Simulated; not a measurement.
CH10B2SSi2: several calculations on one system

Part 1: Relaxation

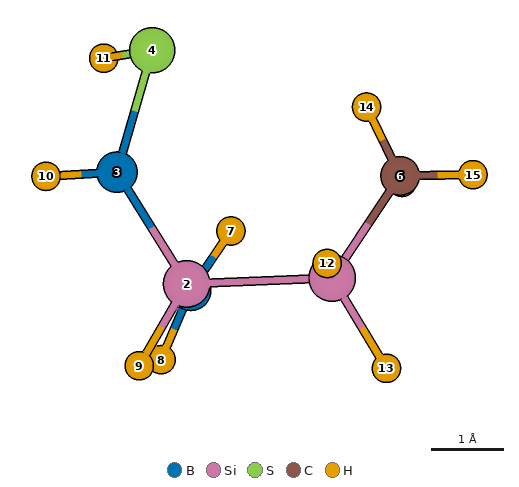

Starting structure of CH$_{10}$B$_{2}$SSi$_{2}$. Style: ball-and-stick. Shown at a tilt.

The run was meant to prepare an end point of a later path (torsion) calculation, from a guessed geometry; whether the relaxed structure still is that end point isn't judged here.

All numbers below come from RKS B3LYP/STO-3G.

Input
```yaml
crystal:
  periodic: [false, false, false]
  atoms:
    - { symbol: B, position_ang: [-0.8044, -1.4309, -1.4581] }
    - { symbol: Si, position_ang: [0.5929, -0.1523, -1.1123] }
    - { symbol: B, position_ang: [1.8499, -0.9861, 0.0604] }
    - { symbol: S, position_ang: [1.4092, -1.6429, 1.7427] }
    - { symbol: Si, position_ang: [-0.2248, 1.6916, -0.1843] }
    - { symbol: C, position_ang: [-1.1797, 1.2686, 1.3738] }
    - { symbol: H, position_ang: [-1.486, -1.7894, -0.5745] }
    - { symbol: H, position_ang: [-1.0341, -1.7166, -2.5833] }
    - { symbol: H, position_ang: [1.2661, 0.2255, -2.3304] }
    - { symbol: H, position_ang: [3.0056, -1.1172, -0.25] }
    - { symbol: H, position_ang: [0.9927, -2.9038, 1.2145] }
    - { symbol: H, position_ang: [0.895, 2.615, 0.1976] }
    - { symbol: H, position_ang: [-1.1793, 2.3886, -1.1337] }
    - { symbol: H, position_ang: [-0.517, 0.8174, 2.1379] }
    - { symbol: H, position_ang: [-1.6404, 2.1525, 1.8054] }
    - { symbol: H, position_ang: [-1.9687, 0.5574, 1.1386] }
basis:
  gaussian: { orbitals: STO-3G }
hamiltonian:
  xc: b3lyp
relax:
  f_tol: 0.015
  max_steps: 40
```

Launched with:
```bash
dft run input.yaml --threads 1 --pin off --max-ram 2048MiB --backend cpu --events-out ev --progress --plain --runs-dir out
```

Where does the relaxation end?

Answer. The largest move after the best rigid fit is that of H11, 0.99 Å. By element the largest moves are H 0.99 Å, S 0.55 Å, B 0.14 Å, Si 0.14 Å, C 0.09 Å. Near-neighbour distances that change, for instance: B3–S4 1.859 → 1.746 Å, Si5–H13 1.516 → 1.448 Å, S4–H11 1.429 → 1.366 Å, Si2–Si5 2.220 → 2.279 Å. Bond angles that change, for instance: B1–Si2–B3 107.3° → 114.3°, B3–S4–H11 92.7° → 99.2°, H7–B1–H8 122.0° → 116.2°. Among other motions, groups turn about B3–S4 by about 85°, Si2–B3 by about 20°. Over 13 accepted moves (14 points after the start) the energy falls by 1.560 eV. Largest force component: 2 eV/Å at the start, 0.0032 eV/Å at the end. The line search rejected the trial step at point 12 of the run, counted from 0.

The structure at the end:

```xyz
16

B    -0.8100   -1.4457   -1.5549
Si    0.6802   -0.2646   -1.1380
B     1.9742   -1.0130    0.1298
S     1.6405   -2.0703    1.4781
Si   -0.2442    1.5975   -0.2046
C    -1.1087    1.2441    1.4309
H    -1.3373   -2.0823   -0.7202
H    -1.2553   -1.5393   -2.6365
H     1.3454    0.1849   -2.3433
H     3.1048   -0.7281    0.0248
H     0.2911   -2.2090    1.3196
H     0.7831    2.5900    0.0293
H    -1.2070    2.1906   -1.1084
H    -0.4210    0.8082    2.1670
H    -1.5122    2.1680    1.8654
H    -1.9464    0.5462    1.3054
```

After the run, drawn alike:

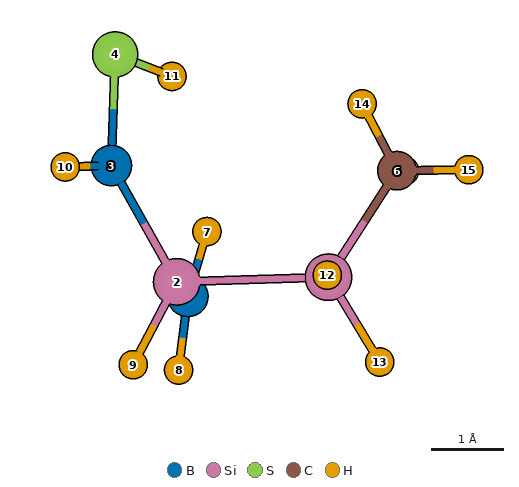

Limits of the set-up: STO-3G is a minimal basis, so the numbers are rough.

Part 2: Relaxation

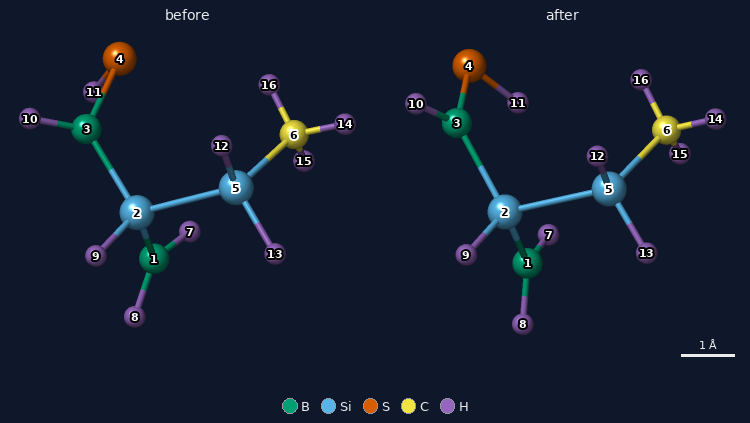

The structure of CH$_{10}$B$_{2}$SSi$_{2}$ before (left) and after (right) a relaxation, at one scale.

The picture is a ball-and-stick view, seen at a tilt.

The run was meant to prepare an end point of a later path (torsion) calculation, from a guessed geometry; whether the relaxed structure still is that end point isn't judged here.

Method: RKS B3LYP/STO-3G.

The input:
```yaml
crystal:
  periodic: [false, false, false]
  atoms:
    - { symbol: B, position_ang: [-0.8044, -1.4309, -1.4581] }
    - { symbol: Si, position_ang: [0.5929, -0.1523, -1.1123] }
    - { symbol: B, position_ang: [1.8499, -0.9861, 0.0604] }
    - { symbol: S, position_ang: [1.4092, -1.6429, 1.7427] }
    - { symbol: Si, position_ang: [-0.2248, 1.6916, -0.1843] }
    - { symbol: C, position_ang: [-1.1797, 1.2686, 1.3738] }
    - { symbol: H, position_ang: [-1.486, -1.7894, -0.5745] }
    - { symbol: H, position_ang: [-1.0341, -1.7166, -2.5833] }
    - { symbol: H, position_ang: [1.2661, 0.2255, -2.3304] }
    - { symbol: H, position_ang: [3.0056, -1.1172, -0.25] }
    - { symbol: H, position_ang: [0.9927, -2.9038, 1.2145] }
    - { symbol: H, position_ang: [0.895, 2.615, 0.1976] }
    - { symbol: H, position_ang: [-1.1793, 2.3886, -1.1337] }
    - { symbol: H, position_ang: [-1.64045, 2.1728, 1.81735] }
    - { symbol: H, position_ang: [-1.97013, 0.55234, 1.1689] }
    - { symbol: H, position_ang: [-0.50765, 0.82889, 2.10773] }
basis:
  gaussian: { orbitals: STO-3G }
hamiltonian:
  xc: b3lyp
relax:
  f_tol: 0.015
  max_steps: 40
output:
  orbitals: {}
```

Launched with:
```bash
dft run input.yaml --threads 1 --pin off --max-ram 2048MiB --backend cpu --events-out ev --progress --plain --runs-dir out
```

### Describe what moved and what it gained.

After 13 accepted moves (14 points after the start) the energy has fallen by 36.0 kcal/mol. The largest force component goes from 1.9 to 0.011 eV/Å. The line search rejected the trial step at point 12 of the run, counted from 0. The largest move after the best rigid fit is that of H11, 1.00 Å. By element the largest moves are H 1.00 Å, S 0.55 Å, B 0.14 Å, Si 0.14 Å, C 0.10 Å. Near-neighbour distances that change, for instance: B3–S4 1.859 → 1.746 Å, Si5–H13 1.516 → 1.448 Å, S4–H11 1.429 → 1.366 Å, Si2–Si5 2.220 → 2.279 Å. Bond angles that change, for instance: B1–Si2–B3 107.3° → 114.3°, B3–S4–H11 92.7° → 99.2°, H7–B1–H8 122.0° → 116.2°. Among other motions, groups turn about B3–S4 by about 85°, Si2–B3 by about 20°. Cost: 80 s on 1 thread of Arm Neoverse V1 (shared host), peak memory 0.16 GiB.

Limits of the set-up: STO-3G is a minimal basis, so the numbers are rough.

Part 3: Path

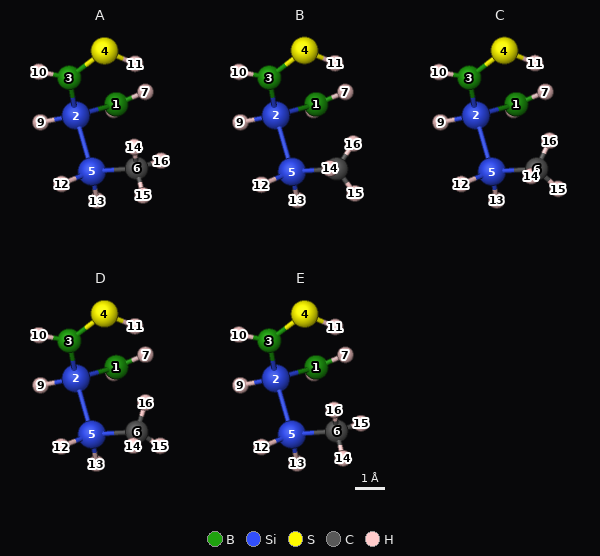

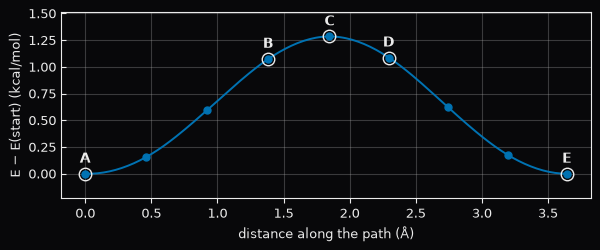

NEB run on CH10B2SSi2. Images are numbered from 0 (start) to 8 (end). Frames A to E are images 0, 3, 4, 5, 8. A ball-and-stick model, seen from a free direction.

These are results of RKS B3LYP/STO-3G, not measurements.

The input:
```yaml
crystal:
  periodic: [false, false, false]
  atoms:
    - { symbol: B, position_ang: [-0.804117, -1.450679, -1.553301] }
    - { symbol: Si, position_ang: [0.682727, -0.265316, -1.136332] }
    - { symbol: B, position_ang: [1.976233, -1.008251, 0.135147] }
    - { symbol: S, position_ang: [1.642631, -2.063621, 1.485016] }
    - { symbol: Si, position_ang: [-0.247465, 1.596477, -0.208281] }
    - { symbol: C, position_ang: [-1.113916, 1.244471, 1.42654] }
    - { symbol: H, position_ang: [-1.331397, -2.086758, -0.718279] }
    - { symbol: H, position_ang: [-1.24741, -1.547438, -2.635511] }
    - { symbol: H, position_ang: [1.348889, 0.183241, -2.341365] }
    - { symbol: H, position_ang: [3.106365, -0.721053, 0.031462] }
    - { symbol: H, position_ang: [0.293839, -2.205624, 1.324547] }
    - { symbol: H, position_ang: [0.77721, 2.591841, 0.025369] }
    - { symbol: H, position_ang: [-1.210069, 2.185649, -1.114859] }
    - { symbol: H, position_ang: [-0.426501, 0.811629, 2.164687] }
    - { symbol: H, position_ang: [-1.520191, 2.168356, 1.858453] }
    - { symbol: H, position_ang: [-1.949828, 0.544475, 1.301005] }
basis:
  gaussian: { orbitals: STO-3G }
hamiltonian:
  xc: b3lyp
neb:
  order_check: false
  images: 7
  f_tol: 0.03
  max_iterations: 33
  initial_path: idpp
  final_atoms:
    - { symbol: B, position_ang: [-0.85500621, -1.39075856, -1.57862024] }
    - { symbol: Si, position_ang: [0.6736954, -0.26711228, -1.14328731] }
    - { symbol: B, position_ang: [1.93995824, -1.07782522, 0.11405625] }
    - { symbol: S, position_ang: [1.56722466, -2.14177633, 1.44686055] }
    - { symbol: Si, position_ang: [-0.19204925, 1.60724048, -0.17893279] }
    - { symbol: C, position_ang: [-1.06707655, 1.25261977, 1.45063466] }
    - { symbol: H, position_ang: [-1.40132902, -2.02491808, -0.75412242] }
    - { symbol: H, position_ang: [-1.30474801, -1.4514832, -2.66108153] }
    - { symbol: H, position_ang: [1.35461674, 0.17977453, -2.34072444] }
    - { symbol: H, position_ang: [3.0800529, -0.83153468, 0.01380741] }
    - { symbol: H, position_ang: [0.21436552, -2.23162517, 1.28421696] }
    - { symbol: H, position_ang: [0.86465709, 2.56456793, 0.07061201] }
    - { symbol: H, position_ang: [-1.13642843, 2.24360854, -1.07262741] }
    - { symbol: H, position_ang: [-1.44802135, 2.17997098, 1.89816786] }
    - { symbol: H, position_ang: [-1.92159035, 0.57749442, 1.31443354] }
    - { symbol: H, position_ang: [-0.39132138, 0.78915586, 2.18090488] }
```

Launched with:
```bash
dft run input.yaml --threads 1 --pin off --max-ram 2048MiB --backend cpu --events-out ev --progress --plain --runs-dir out
```

What happens along the path, and what is the barrier?

The motion is a rotation about the C–Si bond by about 120°. No bond forms or breaks between the ends. The barrier is about 1.28 kcal/mol in both directions, with image 4 at the top; the ends have the same energy. The band converged in 5 iterations. The largest component of the band force went from 0.95 to 0.024 eV/Å. The climbing image converged on the top of the path. Its vibrational analysis gives one imaginary mode (150i cm⁻¹), as a transition state must have.

Limits of the set-up: STO-3G is a minimal basis, so the numbers are rough.

Cost: 3.1 min on 1 thread of Arm Neoverse V1, on a shared host, peak memory 0.14 GiB.
